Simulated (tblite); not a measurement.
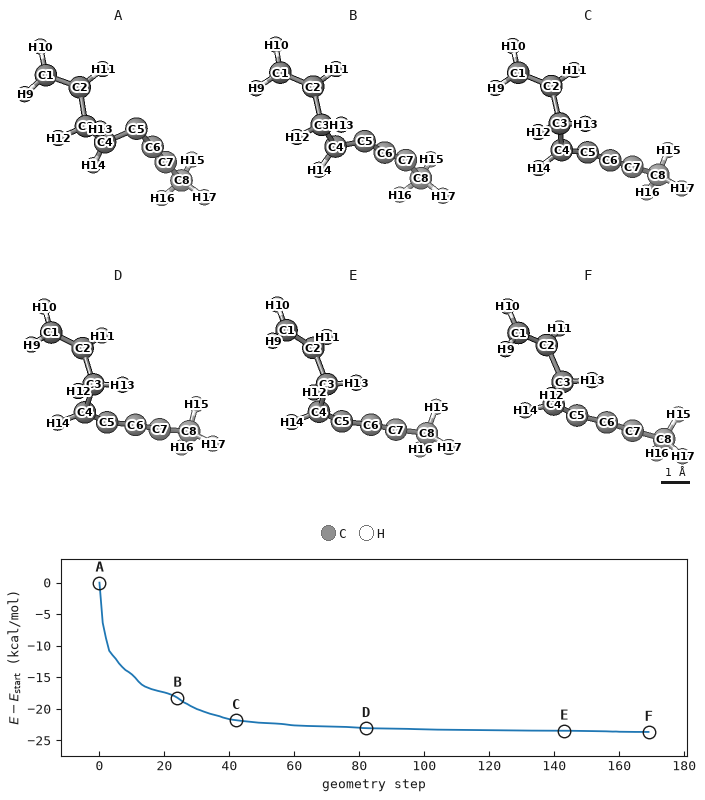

Frames of a relaxation of C₈H₉ (multiplicity 2), marked on the history of the run. A ball-and-stick model, seen from a free direction.

Computed with GFN2-xTB geometry optimisation, gas phase (tblite). 

Question: Describe the path.

Answer: The largest move after the best rigid fit is that of C5, 1.69 Å. By element the largest moves are C 1.69 Å, H 1.51 Å. Near-neighbour distances that change, for instance: C5–C6 1.450 → 1.315 Å, C4–C5 1.347 → 1.298 Å, C3–C4 1.475 → 1.521 Å, C7–C8 1.474 → 1.439 Å. Among the angles between lasting bonds that change: C4–C5–C6 116.7° → 164.9°, H9–C1–H10 122.3° → 116.2°, C3–C2–H11 120.7° → 115.1°. Among other motions, groups turn about C3–C4 by about 60°. Over 169 geometry steps the energy falls by 23.6 kcal/mol. The run took 3 s on 1 thread of AMD EPYC, with other jobs on the host. From step 0 to 24: C5 moves most (0.58 Å), energy −18.2 kcal/mol. From step 24 to 42: C and H atoms move most (0.62 Å), energy −3.55 kcal/mol. From step 42 to 82: H atoms move most (0.57 Å), energy −1.26 kcal/mol. From step 82 to 143: H9 moves most (0.56 Å), energy −0.40 kcal/mol. From step 143 to 169: H10 moves most (0.50 Å), energy −0.20 kcal/mol.

```json
{"step": "0", "E − E(0), kcal/mol": "0.00"}
{"step": "1", "E − E(0), kcal/mol": "-6.36"}
{"step": "2", "E − E(0), kcal/mol": "-8.79"}
{"step": "3", "E − E(0), kcal/mol": "-10.79"}
{"step": "4", "E − E(0), kcal/mol": "-11.46"}
{"step": "5", "E − E(0), kcal/mol": "-12.05"}
{"step": "6", "E − E(0), kcal/mol": "-12.78"}
{"step": "7", "E − E(0), kcal/mol": "-13.35"}
{"step": "8", "E − E(0), kcal/mol": "-13.84"}
{"step": "9", "E − E(0), kcal/mol": "-14.16"}
{"step": "10", "E − E(0), kcal/mol": "-14.54"}
{"step": "18", "E − E(0), kcal/mol": "-17.14"}
{"step": "27", "E − E(0), kcal/mol": "-19.21"}
{"step": "35", "E − E(0), kcal/mol": "-20.89"}
{"step": "43", "E − E(0), kcal/mol": "-21.84"}
{"step": "52", "E − E(0), kcal/mol": "-22.25"}
{"step": "60", "E − E(0), kcal/mol": "-22.61"}
{"step": "69", "E − E(0), kcal/mol": "-22.77"}
{"step": "77", "E − E(0), kcal/mol": "-22.88"}
{"step": "85", "E − E(0), kcal/mol": "-23.07"}
{"step": "94", "E − E(0), kcal/mol": "-23.15"}
{"step": "102", "E − E(0), kcal/mol": "-23.26"}
{"step": "110", "E − E(0), kcal/mol": "-23.32"}
{"step": "119", "E − E(0), kcal/mol": "-23.37"}
{"step": "127", "E − E(0), kcal/mol": "-23.42"}
{"step": "136", "E − E(0), kcal/mol": "-23.44"}
{"step": "144", "E − E(0), kcal/mol": "-23.45"}
{"step": "152", "E − E(0), kcal/mol": "-23.51"}
{"step": "161", "E − E(0), kcal/mol": "-23.62"}
{"step": "169", "E − E(0), kcal/mol": "-23.65"}
```
